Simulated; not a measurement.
CsH₃ (4 atoms in the cell, total charge +0.5), run with an electronic-structure code.

```
crystal:
  lattice:
    - [7.9858347211, 0.0, 0.0]
    - [-3.9929173605, 6.915935739, 0.0]
    - [0.0, 0.0, 5.6036977801]
  atoms:
    - { symbol: Cs, position: [0.3333333333, 0.6666666667, 0.0] }
    - { symbol: H, position: [0.0, 0.0, 0.5669144196] }
    - { symbol: H, position: [0.0, 0.0, 0.4330855804] }
    - { symbol: H, position: [0.3333333333, 0.6666666667, 0.5] }
basis:
  ecutwfc: 420
kpoints:
  mp_grid: { grid: [6, 6, 6] }
hamiltonian:
  xc: pbe
scf:
  occupations: { method: gaussian, width: 0.02 }
  max_iter: 75
output:
  forces: true
  eigenvalues: true
  stress: true
total_charge: 0.5
```

Run as:
```bash
dft run input.yaml --threads 1 --pin off --max-ram 2048MiB --backend cpu --events-out ev --progress --plain --runs-dir out
```

### Will this run converge, and how?

The run converged; it took 10 iterations. The residual falls at every step. The input holds a fault (a charge that the system can't hold). The SCF closed all the same, which doesn't make the results meaningful for the real system.

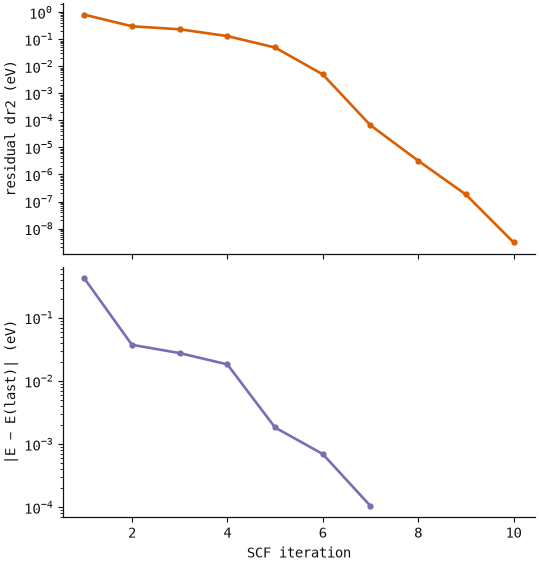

SCF iterations of a calculation: density residual dr2, distance of the Harris–Foulkes energy from its last value. Energy differences below 3 × 10⁻⁶ eV aren't drawn. The starting density is a sum of atomic densities corrected by a trained network.

Cost: the run behind this (4 atoms in its input) took 8.4 s of wall time on one thread of Arm Neoverse V2, with a peak memory of 0.44 GiB. The host was shared, so the time is rough. The program was a development build.
